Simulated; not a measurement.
# Calculations on BNH$_{4}$OClF

Part 1: Relaxation

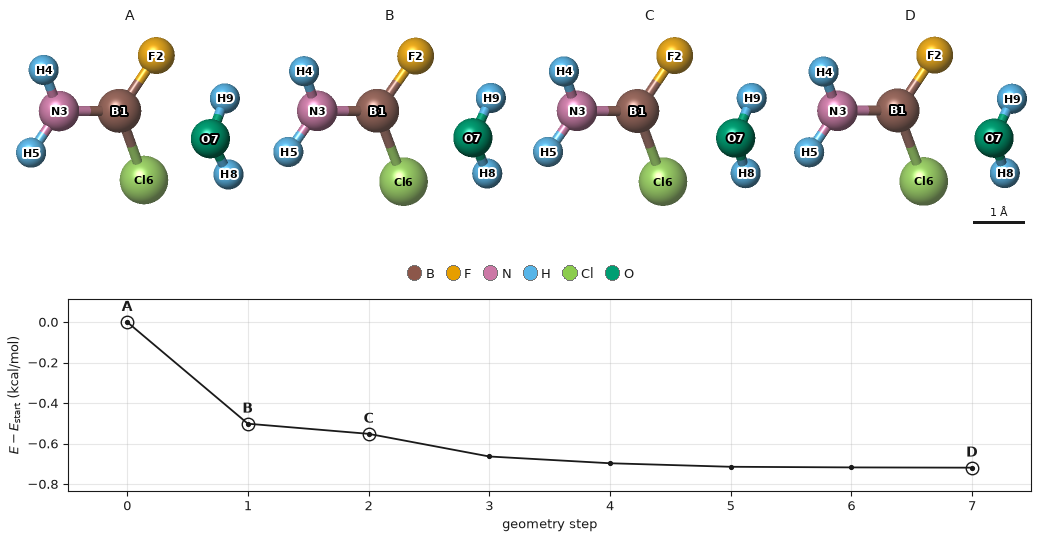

Frames of a relaxation of BNH₄OClF, marked on the history of the run. Style: ball-and-stick. Shown from a free direction.

The run was meant to prepare an end point of a later path (reaction) calculation, from a guessed geometry; whether the relaxed structure still is that end point isn't judged here.

Theory: RKS r2SCANh-D4/def2-SVP.

The input:
```yaml
crystal:
  periodic: [false, false, false]
  atoms:
    - { symbol: B, position_ang: [0.077922, -0.222613, -0.158234] }
    - { symbol: F, position_ang: [0.011977, -0.601329, 1.116879] }
    - { symbol: "N", position_ang: [1.294802, -0.166237, -0.823025] }
    - { symbol: H, position_ang: [2.157105, -0.355413, -0.330144] }
    - { symbol: H, position_ang: [1.386567, 0.167119, -1.770814] }
    - { symbol: Cl, position_ang: [-1.46598, -0.039525, -1.035483] }
    - { symbol: O, position_ang: [-0.198289, 2.108885, 0.985652] }
    - { symbol: H, position_ang: [-1.074892, 2.232936, 0.60031] }
    - { symbol: H, position_ang: [-0.356912, 1.417278, 1.666659] }
basis:
  gaussian: { orbitals: def2-SVP }
hamiltonian:
  xc: r2scanh
  dispersion: d4
relax:
  f_tol: 0.03
  max_steps: 50
output:
  orbitals: {}
```

Launched with:
```bash
dft run input.yaml --threads 4 --pin off --max-ram 5120MiB --backend cpu --events-out ev --progress --plain --runs-dir out
```

**Describe the path.**

Over 7 geometry steps the energy falls by 0.72 kcal/mol. Largest force component: 0.74 eV/Å at the start, 0.02 eV/Å at the end. The atom that moves furthest after the best rigid fit is H9 (0.17 Å). By element the largest moves are H 0.17 Å, O 0.08 Å, F 0.06 Å, B 0.05 Å, Cl 0.05 Å, N 0.04 Å. Some distances before and after: O7–H9 0.983 → 0.963 Å. The run took 24 s on 4 threads of Intel(R) Xeon(R) Platinum 8259CL CPU @ 2.50GHz (Skylake/Cascade Lake), on a shared host, peak memory 0.23 GiB. From step 0 to 1: H9 moves most (0.14 Å), energy −0.50 kcal/mol. From step 1 to 2: O7 moves most (0.07 Å), energy −0.05 kcal/mol. From step 2 to 7: O7 moves most (0.04 Å), energy −0.17 kcal/mol.

| step | E − E(0), kcal/mol | largest force component, eV/Å |
| --- | --- | --- |
| 0 | 0.00 | 0.7429 |
| 1 | -0.50 | 0.3771 |
| 2 | -0.55 | 0.4864 |
| 3 | -0.66 | 0.2227 |
| 4 | -0.70 | 0.1503 |
| 5 | -0.71 | 0.0446 |
| 6 | -0.72 | 0.0306 |
| 7 | -0.72 | 0.0196 |

Part 2: Relaxation

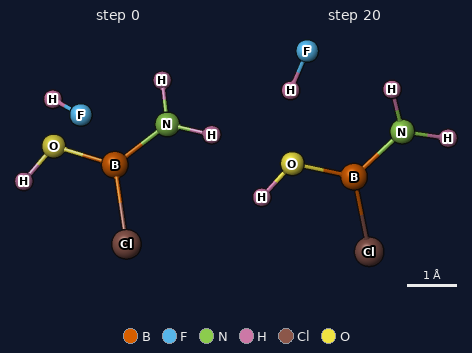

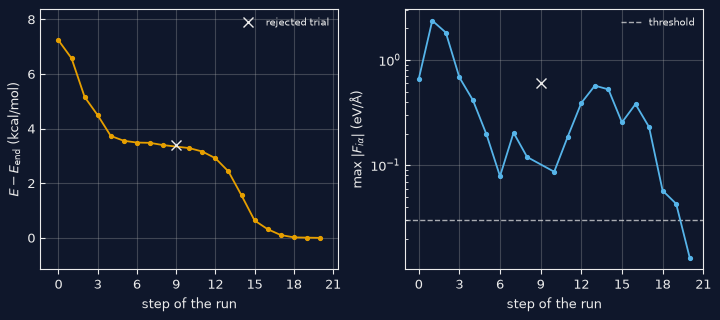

First and last geometry of a relaxation of BNH₄OClF, with the history of the run. Style: ball-and-stick. Shown at a tilt.

The run was meant to prepare an end point of a later path (reaction) calculation, from a guessed geometry; whether the relaxed structure still is that end point isn't judged here.

Method: RKS r2SCANh-D4/def2-SVP.

Input
```yaml
crystal:
  periodic: [false, false, false]
  atoms:
    - { symbol: B, position_ang: [-0.066325, 0.547394, -0.458984] }
    - { symbol: F, position_ang: [0.030883, -0.158232, 1.96933] }
    - { symbol: "N", position_ang: [1.217062, 0.117621, -0.787978] }
    - { symbol: H, position_ang: [1.410055, -0.812094, -1.120948] }
    - { symbol: H, position_ang: [2.031817, 0.685226, -0.604173] }
    - { symbol: Cl, position_ang: [-1.489353, -0.447776, -0.886365] }
    - { symbol: O, position_ang: [-0.262323, 1.815544, 0.075719] }
    - { symbol: H, position_ang: [-1.198378, 2.037247, 0.10456] }
    - { symbol: H, position_ang: [0.158862, 0.756169, 1.96064] }
basis:
  gaussian: { orbitals: def2-SVP }
hamiltonian:
  xc: r2scanh
  dispersion: d4
relax:
  f_tol: 0.03
  max_steps: 50
```

Launched with:
```bash
dft run input.yaml --threads 4 --pin off --max-ram 5120MiB --backend cpu --events-out ev --progress --plain --runs-dir out
```

**What do the curves and the structures tell?**

It converged. The largest move after the best rigid fit is that of F2, 1.55 Å. Largest moves by element: F 1.55 Å, Cl 1.50 Å, H 1.26 Å, O 0.89 Å, N 0.40 Å, B 0.26 Å. Some distances before and after: F2–H9 0.923 → 0.941 Å, B1–O7 1.390 → 1.380 Å, B1–N3 1.393 → 1.387 Å, N3–H5 1.010 → 1.015 Å. Bond angles that change, for instance: B1–O7–H8 111.0° → 114.3°. Over 19 accepted moves (20 points after the start) the energy falls by 7.23 kcal/mol. The largest force component goes from 0.66 to 0.013 eV/Å. The line search rejected the trial step at point 9 of the run, counted from 0. Cost: 58 s on 4 threads of Intel(R) Xeon(R) Platinum 8259CL CPU @ 2.50GHz (Skylake/Cascade Lake), with other jobs on the host, peak memory 0.24 GiB.

Limits of the set-up: the start holds two separate molecules, 2.2 Å apart at their closest, whose relative position is a soft coordinate.

Part 3: Path

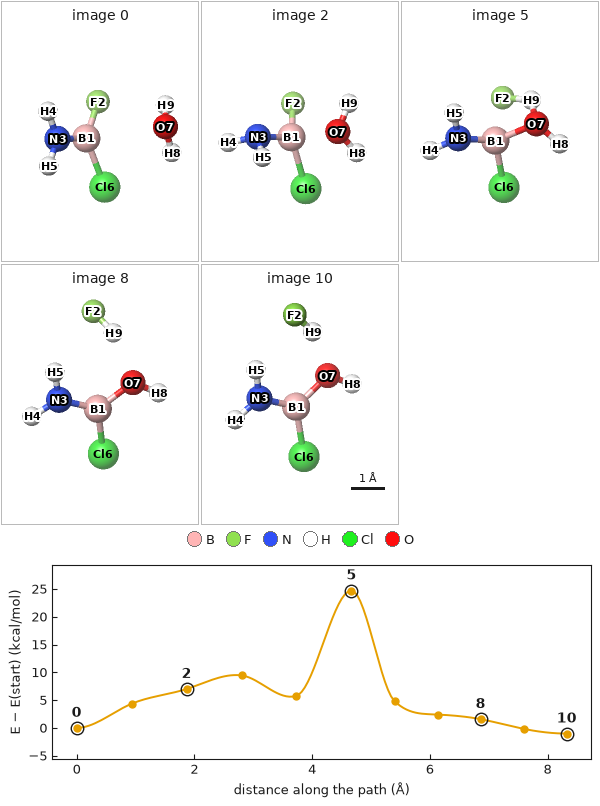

A nudged-elastic-band calculation for BNH₄OClF, made up at the start of BNH2ClF and H2O. Images are numbered from 0 (start) to 10 (end). Style: ball-and-stick. Shown from a free direction.

Computed with RKS r2SCANh-D4/def2-SVP. Settings: 9 movable images; climbing image; force threshold 0.05 eV/Å; iteration limit 59; starting path through a guess of the saddle point.

**What happens along the path, and what is the barrier?**

The energy climbs by 24.7 kcal/mol to image 5 and then falls by 25.7 kcal/mol, so the end point sits at −1.0 kcal/mol. The profile has 2 maxima (images 3, 5) with a dip at image 4 (+5.8 kcal/mol), so the process runs in steps. The path has more than one stage, and so few images may leave a stage unresolved. Breaking: B1–F2 (1.33 → 1.71 at the top → 3.15 Å), O7–H9 (0.96 → 1.19 at the top → 1.69 Å). Forming: B1–O7 (2.73 → 1.52 at the top → 1.38 Å), F2–H9 (2.34 → 1.18 at the top → 0.94 Å). The band converged in 24 iterations. The largest component of the band force went from 26 to 0.031 eV/Å. The climbing image converged on the top of the path. Its vibrational analysis gives one imaginary mode (930i cm⁻¹), as a transition state must have.

Limits of the set-up: the start holds two separate molecules, 2.3 Å apart at their closest, whose relative position is a soft coordinate.
